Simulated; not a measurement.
**Molecular dynamics of Ba$_{2}$Bi$_{2}$C**

Ba$_{2}$Bi$_{2}$C (disordered cell, 10 atoms in the cell), set up with DFT, PBE, plane waves, PAW.

The structure is a generated disordered packing, not a quenched model of a glass.

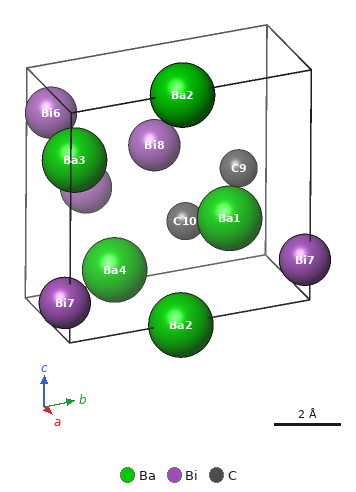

**Figure 1.** The input geometry (spheres-only view of the cell of the calculation, seen slightly off an axis; atoms are numbered from 1 in the order of the input).

**Input**
```yaml
crystal:
  lattice:
    - [7.633206, -0.134348, 0.012962]
    - [1.101431, 7.319284, 0.181106]
    - [0.281717, 1.061296, 7.06751]
  atoms:
    - { symbol: Ba, position: [0.58134, 0.741398, 0.321054], spin: 2.0 }
    - { symbol: Ba, position: [0.934602, 0.475868, 0.976129] }
    - { symbol: Ba, position: [0.689323, 0.073007, 0.720827] }
    - { symbol: Ba, position: [0.44414, 0.289196, 0.154319] }
    - { symbol: Bi, position: [0.05457, 0.23973, 0.445979] }
    - { symbol: Bi, position: [0.230581, 0.05917, 0.839275] }
    - { symbol: Bi, position: [0.947203, 0.988605, 0.166031] }
    - { symbol: Bi, position: [0.289703, 0.479865, 0.630846] }
    - { symbol: C, position: [0.187225, 0.851102, 0.440933] }
    - { symbol: C, position: [0.182348, 0.63156, 0.250968] }
kpoints:
  mp_grid: { grid: [2, 2, 2] }
scf:
  occupations: { method: fermi_dirac, width: 0.05 }
  max_iter: 80
hamiltonian:
  pseudopotentials: { kind: paw }
  xc: pbe
basis:
  ecutwfc: 420
md:
  timestep: 1.5
  n_steps: 8
  ensemble: npt_langevin
  temperature: 300.0
  initial_velocities: maxwell_boltzmann
  seed: 63049
  pressure: 0.0
```

Run on 2 threads of Arm Neoverse N1, 98 GiB of memory available, shared host.

Launch command:
```bash
dft run input.yaml --threads 2 --pin off --max-ram 2560MiB --backend cpu --events-out ev --progress --plain --runs-dir out
```

**The program's output**
```
Error: inconsistent input (magnetization.spin_polarized): false but per-atom `spin:`, `per_species`, `initial_magnetization`, `magnetic_field`, or `spin_locking` is set
```

**What the run reported**

```json
{"quantity": "outcome", "value": "refused by the program"}
```

The input was spoiled on purpose: a moment without spin polarisation (`magnetization` and `crystal.atoms[0].spin`). The program refused the input: “inconsistent input (magnetization.spin_polarized): false but per-atom `spin:`, `per_species`, `initial_magnetization`, `magnetic_field`, or `spin_locking` is set”

The run behind this (10 atoms in its input) lasted 0.03 s of wall time on 2 threads of Arm Neoverse N1. The machine was shared with other jobs. The program was a development build.
